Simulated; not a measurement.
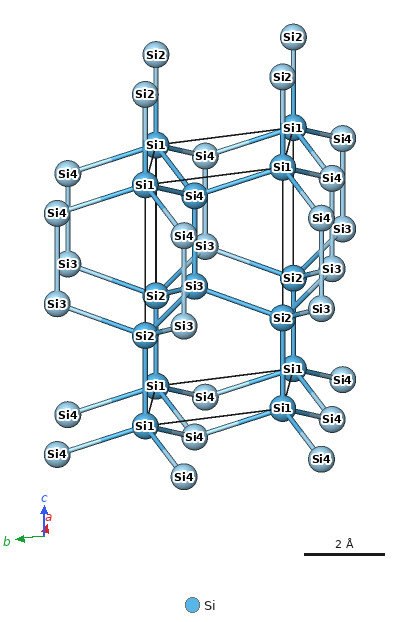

Fig. 1: The structure (ball-and-stick view of the cell of the calculation, seen at an oblique angle; neighbours outside the cell are drawn fainter; atoms are numbered from 1 in the order of the input). Near neighbours in the crystal (not all of them lie inside the picture): Si has 4 Si at 2.35 Å.

Run report: Si, single-point calculation

System: Si (4 atoms in the cell).
Method: DFT PBE, scalar-relativistic, plane waves, PAW, no spin polarisation.

The structure was built on a prototype by a generator; it need not be a known phase. Figures and captions count atoms from 1; the log counts them from 0 in places.

## Input file
```yaml
crystal:
  lattice:
    - [3.837553, 0.0, 0.0]
    - [-1.918777, 3.323419, 0.0]
    - [0.0, 0.0, 6.266698]
  atoms:
    - { symbol: Si, position: [0.0, 0.0, 0.0] }
    - { symbol: Si, position: [0.0, 0.0, 0.375] }
    - { symbol: Si, position: [0.33333333, 0.66666667, 0.5] }
    - { symbol: Si, position: [0.33333333, 0.66666667, 0.875] }
basis:
  ecutwfc: 420
kpoints:
  mp_grid: { grid: [6, 6, 4] }
hamiltonian:
  xc: pbe
scf:
  occupations: { method: gaussian, width: 0.1 }
output:
  forces: true
  stress: true
  eigenvalues: true
```

Run on 1 thread of Intel Xeon (Sapphire Rapids), 128 GiB of memory available, shared host.

Command:
```bash
dft run input.yaml --threads 1 --pin off --max-ram 2560MiB --backend cpu --events-out ev --progress --plain --runs-dir out
```

## What the program printed
```
Engine: dft, x86_64-unknown-linux-gnu
Pseudopotentials: kind: paw
Pseudopotential: Si, paw, valence charge 4, recommended cutoff 420 eV (normal), Si.paw
Functional definition: PBE
  parameter kappa = 0.804
  parameter beta = 0.06672455060314922
  exchange = pbe_x(kappa = kappa, mu = beta*pi^2/3)
  correlation = pbe_c(beta = beta)
Crystal: 4 atoms, lattice volume = 79.924 Å³
Basis set: ecut = 420 eV, 1545 PW (Γ), exchange–correlation on 54×54×90 points (8 copies of the dense FFT grid, shifted against one another)
Bands: 12, of which v1, the nominal top of the filled ones, is band 8 counted from 1 (7 counted from 0)
Symmetry: 24 space group operations
Space group: P63/mmc (ITA 194), of the structure as read, at distance tolerance 4.3e-5 Å
k-points: 21 of 144
Non-local potential: Si, projectors of the file, l = 0: 2, l = 1: 2, l = 2: 2
PAW form: soft (Blöchl's): semilocal exchange-correlation on the pseudo side does not see the compensation charge
PAW one-centre angular grid: Si, 110 points (default); XC on 64 Gauss nodes
Initial density: superposition of atomic densities (neutral atoms: chi_scale 0, normalization atom), corrected by the library's trained network
Initial wavefunctions: pseudopotential atomic-orbital guess
Functional: x = pbe(κ = 0.804, μ = 0.2195149727645171), c = pbe(β = 0.06672455060314922)
SCF iter   1: F=—  HF=-2543.153703 eV  |F-HF|=—  |Δ(HF+E_count)|=         —  Δρ=1.17e-3  dr2=9.49e-4  ethr=1.77e-3  ⟨swp⟩=5.8  Hψ=1737  notcnv=0
preconditioner: auto → none  [insulator: Δε(μ)=0.360 eV  Ē_g=7.904 eV  σ=0.100 eV  W_gap=0.99  n_scr=10 (ndim 8)  ℏωp=16.6 eV  f_vac=0.000  D(μ)=0.01/eV (n_scr^D=0)  ε∞_Penn≈5.4]
SCF iter   2: F=—  HF=-2543.154474 eV  |F-HF|=—  |Δ(HF+E_count)|=   7.71e-4  Δρ=5.28e-4  dr2=1.47e-4  ethr=5.93e-6  ⟨swp⟩=2.1  Hψ=558  notcnv=0
SCF iter   3: F=—  HF=-2543.154692 eV  |F-HF|=—  |Δ(HF+E_count)|=   2.18e-4  Δρ=9.74e-5  dr2=4.58e-6  ethr=9.16e-7  ⟨swp⟩=2.2  Hψ=414  notcnv=0
SCF iter   4: F=—  HF=-2543.154706 eV  |F-HF|=—  |Δ(HF+E_count)|=   1.33e-5  Δρ=1.27e-5  dr2=1.15e-7  ethr=2.86e-8  ⟨swp⟩=2.0  Hψ=405  notcnv=0
iter 5 did not close the SCF: its close was put off for the readings that it lacked (scf_convergence_deferred on its scf_iter line)
SCF iter   5: F=-2543.154706 eV  HF=-2543.154706 eV  |F-HF|=8.74e-9  |Δ(HF+E_count)|=   4.91e-7  Δρ=1.83e-6  dr2=2.62e-9  ethr=7.19e-10  ⟨swp⟩=2.1  Hψ=424  notcnv=0
SCF iter   6: F=-2543.154706 eV  HF=-2543.154706 eV  |F-HF|=7.32e-11  |Δ(HF+E_count)|=   1.03e-8  Δρ=1.71e-7  dr2=2.08e-11  ethr=1.64e-11  ⟨swp⟩=2.1  Hψ=860  notcnv=0
SCF 1 converged in 6 iterations: F = -2543.154706 eV  dr2 = 2.08e-11
  greatest PAW one-centre occupation: 0.633 electrons in one spin orbital (limit 2), on the Si atom at site 3 (counted from 0), in its partial waves of l = 0
```

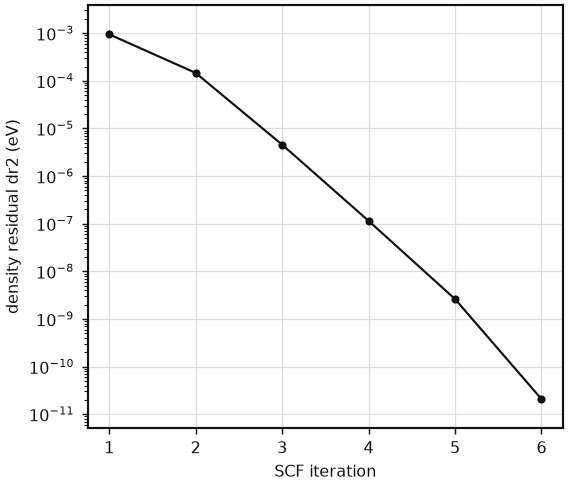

Fig. 2: Convergence of the self-consistent field: density residual dr2 against the SCF iteration. The residual falls at every step.

```
SCF converged after 6 iterations
Free energy (F): -2543.154706 eV
Harris-Foulkes:  -2543.154706 eV  (|F-HF|=7.32e-11)
Internal energy: -2543.154625 eV  (E = F + TS)
E sigma→0 (E₀):  -2543.154666 eV
Entropy (-TS):   -0.000081 eV (-0.020 meV/atom)
Fermi energy:    6.670620 eV
--- Per-component energies (eV) ---
  E_band       = 18.979499
  E_kinetic    = 161.960413
  E_local      = -110.733262  (includes V_loc(G=0)·N_el)
  E_nonlocal   = 104.030458
  E_hartree    = 30.483626
  E_xc         = -220.938202
  E_vxc        = -187.227217  (∫ρ·V_xc dr)
  E_paw        = -2051.263902  (= ΣΔE_a)
  E_vpaw       = -10.018148  (= ΣTr[D̂ρ^β])
  E_aug_tail   = 0.000025  (compensation charges beyond the density's cutoff)
  E_ewald      = -456.693782
  E_smearing   = -0.000081  (= −TS)
  E_closure    = 0.000000  (closes the sum)
  Σ components = -2543.154706   (vs F -2543.154706, Δ=0.00e0)
--- Forces (eV/Å), atoms counted from 1 ---
  atom   1  Si    -0.00000000     0.00000000    -0.06328410
  atom   2  Si    -0.00000000     0.00000000     0.06328410
  atom   3  Si     0.00000000    -0.00000000    -0.06328410
  atom   4  Si     0.00000000    -0.00000000     0.06328410
  max |Σ_I F_I| component: 3.70e-17 eV/Å
--- Stress (GPa, compression-positive) ---
        1.485851       0.000000       0.000000
        0.000000       1.485851       0.000000
        0.000000       0.000000       3.663496
  P = ⅓ Tr σ = 2.2117 GPa (22.117 kbar)
--- Band table (eV; the first three rows and the last of 21) ---
  k-point 0: bands = ["-5.7369", "-3.3640", "-0.7345", "4.9126", "4.9126", "6.2088", "6.4977", "6.4977", "7.4178", "8.4447", "8.4447", "9.0585"]
  k-point 1: bands = ["-5.5300", "-4.0174", "0.3027", "4.6483", "5.0734", "5.0734", "6.1386", "6.1386", "7.6290", "8.7670", "8.7670", "9.0376"]
  k-point 2: bands = ["-4.9260", "-4.9260", "2.3320", "2.3320", "5.5260", "5.5260", "5.5260", "5.5260", "8.2315", "8.2315", "9.4474", "9.4474"]
  k-point 20: bands = ["-2.2969", "-2.2969", "-0.9370", "-0.9370", "2.0051", "2.0051", "4.5548", "4.5548", "8.1369", "8.1369", "10.1965", "10.1965"]
```

## Summary

```json
{"quantity": "outcome", "value": "converged"}
{"quantity": "space group (tolerance 0.01 Å)", "value": "P6₃/mmc (194)"}
{"quantity": "electrons treated", "value": "16"}
{"quantity": "free energy", "value": "−2543.1547 eV"}
{"quantity": "Fermi energy", "value": "6.671 eV"}
{"quantity": "gap on the k-point mesh", "value": "0.36 eV"}
{"quantity": "pressure", "value": "2.21 GPa"}
{"quantity": "largest force (length of the vector)", "value": "0.063 eV/Å"}
{"quantity": "wall time", "value": "1 s"}
{"quantity": "peak memory", "value": "0.36 GiB"}
```
